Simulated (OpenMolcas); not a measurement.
## Run report: Nb³⁺ complex, multiconfigurational calculation

Nb³⁺ with 6 ligands (Cl; octahedron, 2.418 Å), embedded in Cs2NaYCl6 by model potentials and point charges, whose field is part of the energies. Computed at this level: state-averaged CASSCF, active space 2 electrons in the shell 4d, basis ANO-RCC-VDZP on the metal and ANO-RCC-VDZP on the ligands, DKH2 scalar Hamiltonian, spin-orbit coupling by RASSI with atomic mean-field integrals (OpenMolcas).

**Input**
```
&GATEWAY
Basis set
Nb.ANO-RCC-VDZP.
Nb1 0.0 0.0 0.0 Angstrom
End of basis
Basis set
Cl.ANO-RCC-VDZP.
L1 2.418000 0.000000 0.000000 Angstrom
L2 0.000000 2.418000 0.000000 Angstrom
L3 0.000000 0.000000 2.418000 Angstrom
End of basis
Basis set
Na.EMB-AIMP.Al-Abdalla.7s4p.1s1p.ECP.Cs2NaYCl6.
PseudoCharge
* 3 symmetry-unique lattice sites within 7.6 angstrom
End of basis
Basis set
Cs.EMB-AIMP.Al-Abdalla.0s.0s.ECP.Cs2NaYCl6.
PseudoCharge
* 4 symmetry-unique lattice sites within 7.6 angstrom
End of basis
Basis set
Cl.EMB-AIMP.Al-Abdalla.0s.0s.ECP.Cs2NaYCl6.
PseudoCharge
* 12 symmetry-unique lattice sites within 7.6 angstrom
End of basis
Basis set
Y.EMB-AIMP.Al-Abdalla.0s.0s.ECP.Cs2NaYCl6.
PseudoCharge
* 6 symmetry-unique lattice sites within 7.6 angstrom
End of basis
Symmetry
XYZ
AngMom=0.0 0.0 0.0
AMFI
RICD
XField
1564 Angstrom 0
* Evjen-weighted lattice charges
&SEWARD
&RASSCF
FileOrb=start.orb
Symmetry=1
Spin=3
nActEl=2 0 0
Inactive=36 36
Ras2=5 0
CIRoot=10 10 1
SDav=10
CIMx=300
Iter=150 100
PrWF=0.3
OrbListing=Nothing
MaxOrb=0
LevShft=1.0
>>> COPY $Project.JobIph JOB001
&RASSCF
FileOrb=start.orb
Symmetry=1
Spin=1
nActEl=2 0 0
Inactive=36 36
Ras2=5 0
CIRoot=15 15 1
SDav=15
CIMx=300
Iter=150 100
PrWF=0.3
OrbListing=Nothing
MaxOrb=0
LevShft=1.0
>>> COPY $Project.JobIph JOB002
&RASSI
NrOfJobIphs=2 10 15
1 2 3 4 5 6 7 8 9 10
1 2 3 4 5 6 7 8 9 10 11 12 13 14 15
IphNames
JOB001
JOB002
EJob
SpinOrbit
DIPRint=1.0
SOCoupling=1000.0
Subsets=2
Property=9
'ANGMOM' 1 'ANGMOM' 2 'ANGMOM' 3 'MLTPL  1' 1 'MLTPL  1' 2 'MLTPL  1' 3
'AMFI' 1 'AMFI' 2 'AMFI' 3
SOProperty=3
'ANGMOM' 1 'ANGMOM' 2 'ANGMOM' 3
```

The file start.orb holds starting orbitals from an earlier step. A driver script formed the levels outside the program, from RASSI's spin-orbit matrix and the active-space energies, averaged over the components of each term or state.

Run as:
```bash
OMP_NUM_THREADS=1 MOLCAS_MEM=2457 MOLCAS_PROJECT=a pymolcas a.inp > a.log  # once for each step of the input, in one work folder
```

**The program's output (extracts)**
```
--- SEWARD ---
Basis set label: NB.ANO-RCC...6S5P3D1F.

      Electronic valence basis set:
      ------------------
      Associated Effective Charge  41.000000 au
      Associated Actual Charge     41.000000 au
      Nuclear Model: Point charge

      Shell  nPrim  nBasis  Cartesian Spherical Contaminant
         s      21       6        X
         p      18       5        X
         d      13       3                 X
         f       6       1                 X
                  Relativistic Douglas-Kroll-Hess integrals:
                    - DKH order of Hamiltonian: 2
                    - DKH order of Properties : 0
                  Atomic mean-field integrals
--- RASSCF ---
Wave function specifications:
      -----------------------------

      Number of closed shell electrons         144
      Number of electrons in active shells       2
      Max number of holes in RAS1 space          0
      Max nr of electrons in RAS3 space          0
      Number of inactive orbitals               72
      Number of active orbitals                  5
      Number of secondary orbitals              98
      Spin quantum number                      1.0
      State symmetry                             1
Orbital specifications:
      -----------------------

      Symmetry species                           1   2
                                                ag  au
      Frozen orbitals                            0   0
      Inactive orbitals                         36  36
      Active orbitals                            5   0
      RAS1 orbitals                              0   0
      RAS2 orbitals                              5   0
      RAS3 orbitals                              0   0
      Secondary orbitals                        46  52
      Deleted orbitals                           0   0
      Number of basis functions                 87  88
      Number of CSFs                            10
      Number of root(s) required                10
      Iter CI   SX   CI       RASSCF       Energy    max ROT     max BLB   max BLB  Level Ln srch  Step   QN
          iter iter root      energy       change     param      element    value   shift minimum  type update
 Nr of preliminary CI iterations:   1
      Total energies have been shifted. Add                -6000.00 au
        1   1   10    0  -582.85823914    0.00E+00  -9.65E-02   36  39 1  2.25E-01*  0.82   0.00    SX    NO
        2   1   10    0  -583.32125111   -4.63E-01* -7.06E-02   36  39 1  1.41E-01*  0.67   0.00    SX    NO
        3   1    9    0  -583.42274080   -1.01E-01* -3.12E-02   36  39 1  6.74E-02*  0.73   0.00    SX    NO
        4   1    9    0  -583.44305900   -2.03E-02*  1.76E-02   36  39 1  3.84E-02*  0.74   0.00    SX    NO
        5   1    9    0  -583.44960431   -6.55E-03*  2.23E-02   36  39 1  2.29E-02*  0.74   2.46    LS   YES
        6   1    8    0  -583.45310319   -3.50E-03*  6.58E-03   12  44 2  3.21E-03*  0.75   1.15    QN   YES
        7   1    8    0  -583.45342302   -3.20E-04*  3.03E-03    7  47 2 -2.50E-03*  0.74   1.47    LS   YES
        8   1    8    0  -583.45345924   -3.62E-05*  9.92E-04    7  47 2 -2.47E-03*  0.74   1.02    QN   YES
        9   1    7    0  -583.45348839   -2.91E-05*  3.97E-04   30  39 1  3.74E-04*  0.74   1.40    LS   YES
       10   1    7    0  -583.45349099   -2.61E-06*  2.07E-04    9  49 2  6.24E-04*  0.74   1.00    QN   YES
       11   1    7    0  -583.45349234   -1.34E-06*  9.16E-05    9  49 2  1.53E-04*  0.74   1.44    LS   YES
       12   1    6    0  -583.45349248   -1.41E-07* -4.67E-05    4  43 1 -1.73E-04*  0.74   1.00    QN   YES
       13   1    6    0  -583.45349259   -1.09E-07* -3.58E-05   14  44 2 -4.92E-05   0.74   1.41    QN   YES
       14   1    5    0  -583.45349261   -2.48E-08* -9.42E-06    6  49 2 -1.70E-05   0.74   1.18    QN   YES
       15   1    5    0  -583.45349262   -2.08E-09  -3.74E-06    8  41 1 -5.84E-06   0.74   2.50    QN   YES
      Convergence after 15 iterations
       16   1    5    0  -583.45349262   -3.05E-10  -3.74E-06   36  39 1  1.20E-06   0.74   2.50    QN   YES
      Natural orbitals and occupation numbers for root  1
      sym 1:   0.985876  -0.000000   0.014124   0.985876   0.014124
      Natural orbitals and occupation numbers for root  2
      sym 1:   0.985822   0.985822   0.014178   0.014178  -0.000000
      Natural orbitals and occupation numbers for root  3
      sym 1:   0.014639   0.985361  -0.000000   0.985361   0.014639
::    RASSCF root number  1 Total energy:  -6583.54335834
::    RASSCF root number  2 Total energy:  -6583.54335834
::    RASSCF root number  3 Total energy:  -6583.54335834
::    RASSCF root number  4 Total energy:  -6583.44471998
::    RASSCF root number  5 Total energy:  -6583.44471998
::    RASSCF root number  6 Total energy:  -6583.44471998
::    RASSCF root number  7 Total energy:  -6583.41013063
::    RASSCF root number  8 Total energy:  -6583.41013063
::    RASSCF root number  9 Total energy:  -6583.41013063
::    RASSCF root number 10 Total energy:  -6583.34029930
--- RASSCF ---
Wave function specifications:
      -----------------------------

      Number of closed shell electrons         144
      Number of electrons in active shells       2
      Max number of holes in RAS1 space          0
      Max nr of electrons in RAS3 space          0
      Number of inactive orbitals               72
      Number of active orbitals                  5
      Number of secondary orbitals              98
      Spin quantum number                      0.0
      State symmetry                             1
Orbital specifications:
      -----------------------

      Symmetry species                           1   2
                                                ag  au
      Frozen orbitals                            0   0
      Inactive orbitals                         36  36
      Active orbitals                            5   0
      RAS1 orbitals                              0   0
      RAS2 orbitals                              5   0
      RAS3 orbitals                              0   0
      Secondary orbitals                        46  52
      Deleted orbitals                           0   0
      Number of basis functions                 87  88
      Number of CSFs                            15
      Number of root(s) required                15
      Iter CI   SX   CI       RASSCF       Energy    max ROT     max BLB   max BLB  Level Ln srch  Step   QN
          iter iter root      energy       change     param      element    value   shift minimum  type update
 Nr of preliminary CI iterations:   1
      Total energies have been shifted. Add                -6000.00 au
        1   1    9    0  -583.41256705    0.00E+00  -7.83E-03   40  46 1 -4.40E-03*  0.73   0.00    SX    NO
        2   1    9    0  -583.41299716   -4.30E-04*  3.77E-03   29  39 1  3.57E-03*  0.73   0.00    SX    NO
        3   1    9    0  -583.41314126   -1.44E-04*  2.20E-03   29  39 1  2.25E-03*  0.73   0.00    SX    NO
        4   1    9    0  -583.41319397   -5.27E-05*  1.26E-03   29  39 1  1.47E-03*  0.73   0.00    SX    NO
        5   1    8    0  -583.41321395   -2.00E-05*  1.87E-03   29  39 1  9.39E-04*  0.73   2.50    LS   YES
        6   1    7    0  -583.41322634   -1.24E-05*  2.14E-04   32  40 1 -1.78E-04*  0.73   1.10    QN   YES
        7   1    6    0  -583.41322668   -3.37E-07*  8.05E-05   32  40 1 -7.16E-05   0.73   1.44    QN   YES
        8   1    5    0  -583.41322677   -8.83E-08* -4.38E-05   28  42 1 -2.35E-05   0.73   1.22    QN   YES
        9   1    5    0  -583.41322678   -8.62E-09  -1.09E-05   29  39 1 -1.30E-05   0.73   1.26    QN   YES
      Convergence after  9 iterations
       10   1    5    0  -583.41322678   -1.15E-09  -1.09E-05   29  39 1 -6.43E-06   0.73   1.26    QN   YES
      Natural orbitals and occupation numbers for root  1
      sym 1:   0.006998   0.008221   0.000000   0.999330   0.985451
      Natural orbitals and occupation numbers for root  2
      sym 1:   0.991196   0.000000   0.007480   0.007694   0.993629
      Natural orbitals and occupation numbers for root  3
      sym 1:   0.991953   0.000000   0.008012   0.992016   0.008018
::    RASSCF root number  1 Total energy:  -6583.50327298
::    RASSCF root number  2 Total energy:  -6583.50327298
::    RASSCF root number  3 Total energy:  -6583.50327298
::    RASSCF root number  4 Total energy:  -6583.50279291
::    RASSCF root number  5 Total energy:  -6583.50279291
::    RASSCF root number  6 Total energy:  -6583.45222219
::    RASSCF root number  7 Total energy:  -6583.40305271
::    RASSCF root number  8 Total energy:  -6583.40305271
::    RASSCF root number  9 Total energy:  -6583.40305270
::    RASSCF root number 10 Total energy:  -6583.39243770
::    RASSCF root number 11 Total energy:  -6583.39243770
::    RASSCF root number 12 Total energy:  -6583.39243770
::    RASSCF root number 13 Total energy:  -6583.29749581
::    RASSCF root number 14 Total energy:  -6583.29749581
::    RASSCF root number 15 Total energy:  -6583.24931191
--- RASSI ---
SPIN-FREE ENERGIES:
  (Shifted by EMIN (a.u.) =      -6583.5433583448)

 SF State       Relative EMIN(au)   Rel lowest level(eV)    D:o, cm**(-1)

     1             0.0000000000        0.0000000000              0.0000
     2             0.0000000000        0.0000000000              0.0000
     3             0.0000000000        0.0000000000              0.0000
    11             0.0400853660        1.0907783765           8797.7209
    12             0.0400853660        1.0907783765           8797.7209
    13             0.0400853660        1.0907783765           8797.7209
    14             0.0405654346        1.1038417097           8903.0838
    15             0.0405654346        1.1038417097           8903.0838
    16             0.0911361539        2.4799410858          20002.0738
     4             0.0986383649        2.6840866461          21648.6188
     5             0.0986383649        2.6840866461          21648.6188
     6             0.0986383649        2.6840866461          21648.6188
     7             0.1332277160        3.6253108389          29240.1039
     8             0.1332277160        3.6253108389          29240.1039
     9             0.1332277160        3.6253108389          29240.1039
    17             0.1403056395        3.8179109485          30793.5285
    18             0.1403056395        3.8179109485          30793.5285
    19             0.1403056401        3.8179109646          30793.5286
    20             0.1509206402        4.1067598338          33123.2519
    21             0.1509206407        4.1067598476          33123.2520
    22             0.1509206407        4.1067598476          33123.2520
    10             0.2030590425        5.5255180356          44566.3085
    23             0.2458625335        6.6902603635          53960.5889
    24             0.2458625344        6.6902603858          53960.5891
    25             0.2940464387        8.0014112166          64535.7337
     Dipole printing threshold changed to   1.00000000E+00
Eigenvalues of complex Hamiltonian:
   -----------------------------------
  (Shifted by EMIN (a.u.) =      -6583.5433583448)

 SO State       Relative EMIN(au)   Rel lowest level(eV)    D:o, cm**(-1)

     1            -0.0017418999        0.0000000000              0.0000
     2            -0.0017418999        0.0000000000              0.0000
     3            -0.0016611717        0.0021967253             17.7178
     4            -0.0016611717        0.0021967253             17.7178
     5            -0.0016611717        0.0021967253             17.7178
     6             0.0014121091        0.0858249575            692.2250
     7             0.0014121091        0.0858249575            692.2250
     8             0.0014121091        0.0858249575            692.2250
     9             0.0028396810        0.1246711682           1005.5408
    10             0.0399778424        1.1352520224           9156.4251
    11             0.0399778424        1.1352520224           9156.4251
    12             0.0399778424        1.1352520224           9156.4251
    13             0.0405660076        1.1512568123           9285.5124
    14             0.0405660076        1.1512568123           9285.5124
    15             0.0910446140        2.5248496690          20364.2859
    16             0.0974114739        2.6981007508          21761.6502
    17             0.0980774482        2.7162228359          21907.8146
    18             0.0980774482        2.7162228359          21907.8146
    19             0.0980774482        2.7162228359          21907.8146
    20             0.0992364400        2.7477606107          22162.1839
    21             0.0992364400        2.7477606106          22162.1839
    22             0.0992364400        2.7477606106          22162.1839
    23             0.0992802649        2.7489531463          22171.8024
    24             0.0992802649        2.7489531463          22171.8024
    25             0.1315746517        3.6277281774          29259.6010
    26             0.1323559637        3.6489887602          29431.0792
    27             0.1323559637        3.6489887602          29431.0792
    28             0.1323559637        3.6489887602          29431.0792
    29             0.1337429492        3.6867305590          29735.4873
    30             0.1337429492        3.6867305598          29735.4873
    31             0.1337429492        3.6867305590          29735.4873
    32             0.1342063889        3.6993413970          29837.2006
    33             0.1342063889        3.6993413970          29837.2006
    34             0.1407018012        3.8760905677          31262.7788
    35             0.1407018012        3.8760905677          31262.7788
    36             0.1407018017        3.8760905829          31262.7789
    37             0.1510090994        4.1565664405          33524.9693
    38             0.1510090999        4.1565664544          33524.9694
    39             0.1510090999        4.1565664543          33524.9694
    40             0.2032503686        5.5781237948          44990.6026
    41             0.2032503686        5.5781237949          44990.6026
Weights of the five most important spin-orbit-free states for each spin-orbit state.

 SO State  Total energy (au)           Spin-free states, spin, and weights
 -------------------------------------------------------------------------------------------------------
    1        -0.001742       3 1.0  0.6632    1 1.0  0.1666    2 1.0  0.1661   14 0.0  0.0025    6 1.0  0.0007
    2        -0.001742       2 1.0  0.4979    1 1.0  0.4974   15 0.0  0.0025    5 1.0  0.0009    3 1.0  0.0008
    3        -0.001661       1 1.0  0.4963    3 1.0  0.4864    2 1.0  0.0146   12 0.0  0.0017    5 1.0  0.0003
    4        -0.001661       3 1.0  0.4984    2 1.0  0.4951    1 1.0  0.0038   11 0.0  0.0018    5 1.0  0.0003
    5        -0.001661       1 1.0  0.4972    2 1.0  0.4876    3 1.0  0.0125   13 0.0  0.0018   19 0.0  0.0003
    6         0.001412       3 1.0  0.4996    2 1.0  0.2923    1 1.0  0.2075    5 1.0  0.0002    6 1.0  0.0001
    7         0.001412       3 1.0  0.4996    1 1.0  0.2924    2 1.0  0.2074    5 1.0  0.0002    4 1.0  0.0001
    8         0.001412       2 1.0  0.4997    1 1.0  0.4995    6 1.0  0.0002    4 1.0  0.0002    3 1.0  0.0002
    9         0.002840       3 1.0  0.3329    2 1.0  0.3329    1 1.0  0.3329   16 0.0  0.0012    8 1.0  0.0001
   10         0.039978      13 0.0  0.9953    6 1.0  0.0012    4 1.0  0.0012    2 1.0  0.0009    1 1.0  0.0009
   11         0.039978      12 0.0  0.9953    5 1.0  0.0012    4 1.0  0.0010    3 1.0  0.0009    1 1.0  0.0009
   12         0.039978      11 0.0  0.9953    5 1.0  0.0012    6 1.0  0.0010    3 1.0  0.0009    2 1.0  0.0009
```

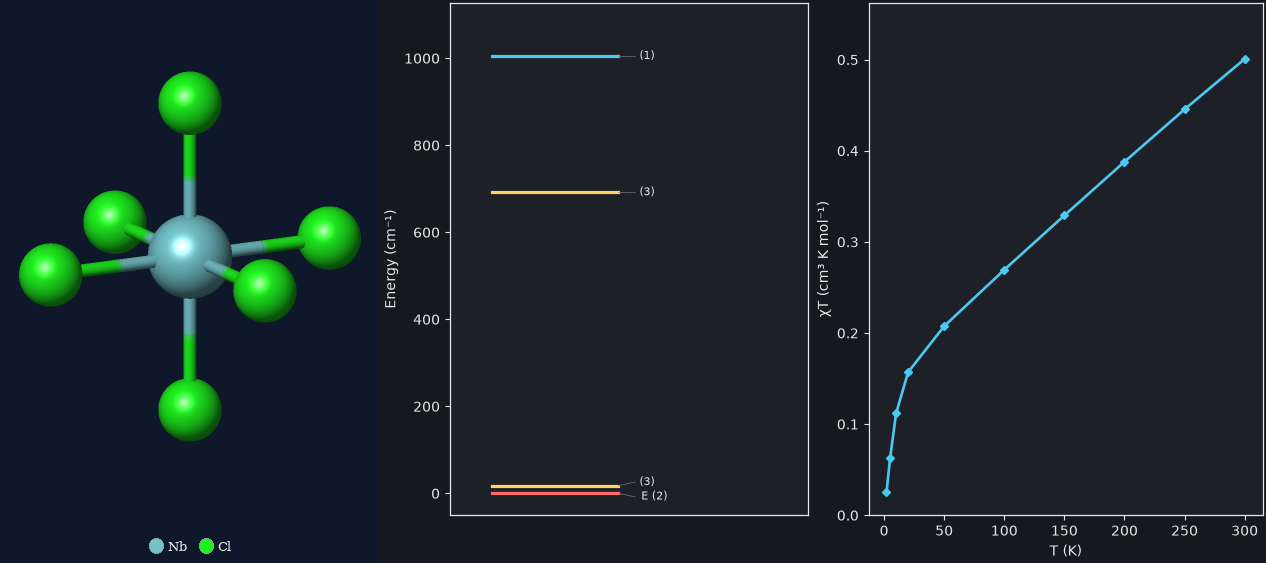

**Figure 1.** Nb³⁺ (4d²) as a dopant in Cs₂NaYCl₆, a cluster with its 6 nearest Cl⁻ at 2.418 Å (octahedron) embedded in model potentials and point charges; the geometry was set, not optimised, and its levels and susceptibility. Labels give the representation in O, Td, D4 or D3 as the site allows (double group for half-integer spin) where it could be assigned and, in brackets, the degeneracy; spin-free states, where drawn, share the zero of the spin-orbit levels. Powder susceptibility by Van Vleck's formula. The ground level is E, doubly degenerate, 100 % from states of spin multiplicity 3. Its principal g values are all close to zero. The next level lies at 18 cm⁻¹. χT is 0.0250 cm³ K mol⁻¹ at 2 K and 0.501 at 300 K, an effective moment of 2.00 μB. The active orbitals hold 75 to 89 % metal character (Löwdin), and the Mulliken charge of the metal is +1.35.

**Summary**

- outcome: converged
- energy of the lowest spin-free term: −6583.54336 hartree
- energy of the lowest spin-orbit level: −6583.54510 hartree
- largest spread among components of a term: 0.0 cm⁻¹
- hardware: 1 thread of Arm Neoverse V2, 24 GiB of memory available, shared host
- wall time: 27 s
- peak memory: 0.38 GiB

**Notes**

Without dynamic correlation the splittings between terms come out too large, often by 20 to 50 %. Limits: covalent bonds, ligand orbitals missing from the active space; the geometry is set by hand, with no relaxation.
